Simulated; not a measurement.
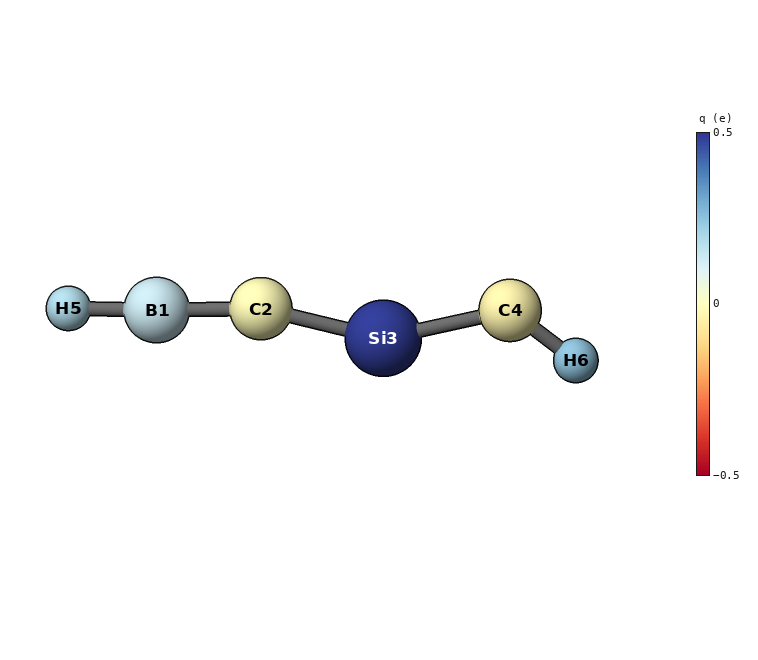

Atoms are coloured by their Mulliken charges. State: charge +1, singlet. Computed geometry: PBE0-D4/def2-TZVP optimisation. No frequency run is at hand to confirm it as a minimum. Level of theory: RKS PBE0-D4/def2-TZVP.

Give the Mulliken charges atom by atom.

```
atom  value (e)
  B1       0.14
  C2      −0.01
 Si3       0.48
  C4      −0.03
  H5       0.18
  H6       0.25
```

Mulliken values depend strongly on the basis set and can even reverse the polarity of a bond.

Cost: the PBE0-D4/def2-TZVP run behind this (6 atoms in its input) took 21 s on 2 threads of Arm Neoverse V1. The host was shared, and the program was a development build.
